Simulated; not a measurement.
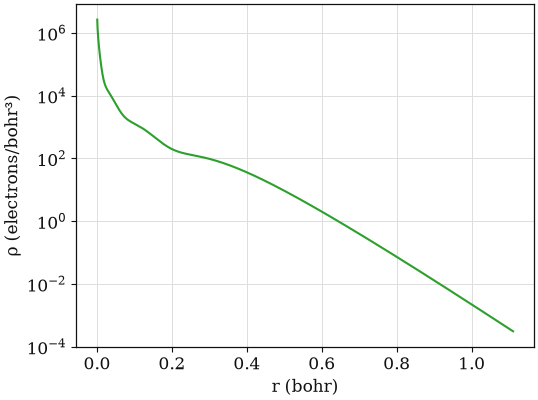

The U³⁶⁺ ion in the configuration [Kr] 4d10 4f10 (4f5/2: 6, 4f7/2: 4). Computed with the in-house radial solver: Dirac Kohn-Sham, exchange-only PBE, spin-unpolarised, spherical densities, finite nucleus.

The plot shows the electron density ρ(r) on a logarithmic scale.

> Describe it and give its main numbers.

The density falls from 2.7×10⁶ electrons/bohr³ at the inner end (r = 0.00055 bohr) to 0.001 at r = 1.04 bohr, a common measure of the size of an atom or ion. The steps in the slope mark the shells; the radial density has its minima at 0.018, 0.075 and 0.22 bohr.

Time and hardware: the run behind this needed 0.12 s on one thread (processor not recorded).
